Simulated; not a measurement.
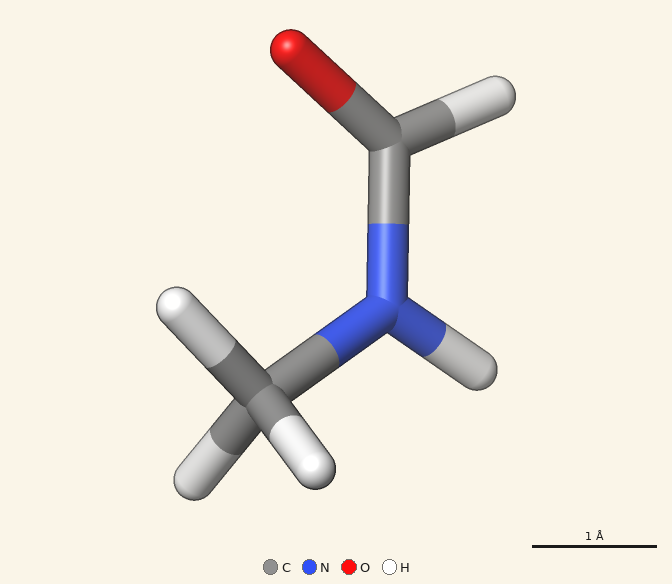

The structure as it stands in the input.

Input file:

```yaml
crystal:
  periodic: [false, false, false]
  atoms:
    - {symbol: C, position_ang: [-0.320008, 0.595917, -0.882364]}
    - {symbol: N, position_ang: [-0.338725, -0.404461, 0.154302]}
    - {symbol: C, position_ang: [0.657272, -0.546874, 1.055210]}
    - {symbol: O, position_ang: [1.660894, 0.125804, 1.103684]}
    - {symbol: H, position_ang: [-0.361833, 0.139374, -1.874365]}
    - {symbol: H, position_ang: [-1.155517, 1.292752, -0.777775]}
    - {symbol: H, position_ang: [0.613086, 1.148898, -0.787858]}
    - {symbol: H, position_ang: [-1.123159, -1.028862, 0.223833]}
    - {symbol: H, position_ang: [0.456490, -1.368748, 1.768332]}
basis:
  gaussian: {orbitals: "6-31G*"}
hamiltonian: {xc: {name: BLYP}}
md: {timestep: 1 fs, n_steps: 30, ensemble: nve, temperature: 700, initial_velocities: maxwell_boltzmann, seed: 159}
```

It was started with:

```sh
dft run in.yaml --threads 2 --pin off --events-out ev --progress --plain --max-ram 4352MiB
```

Output (its end):

```
mean field -5690.31776573 eV, -209.1153208547 hartree, gradient 1.7e-5 eV, S^2 0.000000; 1 other end points of the search recorded, 0 dependent functions left out
the calculation of the forces begins
reference -5690.31798783 eV, -209.1153290167 hartree; 16, 16 occupied and 54, 54 virtual orbitals, 869 factors
md step    30: t =    30.00 fs  T =   395.3 K  F+E_penalty+E_count = -5690.31776573 eV  E_kin = 0.357717 eV  conserved = -5689.96004832 eV  (50 SCF iters)
Total energy: -5690.31798783 eV, -209.1153290167 hartree
Atom 0 at    -0.324761     0.575204    -0.930138 Å, force     0.465597    -0.752620    -1.378891 eV/Å
Atom 1 at    -0.419262    -0.328293     0.225420 Å, force    -0.343564    -1.628071     0.202257 eV/Å
Atom 2 at     0.691881    -0.582702     1.008571 Å, force     1.378160    -0.563565     0.019692 eV/Å
Atom 3 at     1.673833     0.137276     1.162262 Å, force    -0.058115     0.706670    -0.094225 eV/Å
Atom 4 at    -0.456552     0.040886    -1.927579 Å, force     0.214933     0.122152     0.969876 eV/Å
Atom 5 at    -1.038913     1.370591    -0.959864 Å, force    -1.061853     0.696549     0.465905 eV/Å
Atom 6 at     0.653938     1.072006    -0.947073 Å, force     0.222991    -0.254815     0.243755 eV/Å
Atom 7 at    -0.942536    -1.242132     0.151503 Å, force     0.111136     1.360068    -0.444165 eV/Å
Atom 8 at     0.771120    -1.624716     1.442171 Å, force    -0.929285     0.313631     0.015795 eV/Å
Dipole moment:    -0.532566    -0.311455    -0.391465 e Å
```

The run converged.

Timing: the run behind this (9 atoms in its input) took 31 s of wall time on 2 threads of Arm Neoverse V1. The host was shared, and the program was a development build.
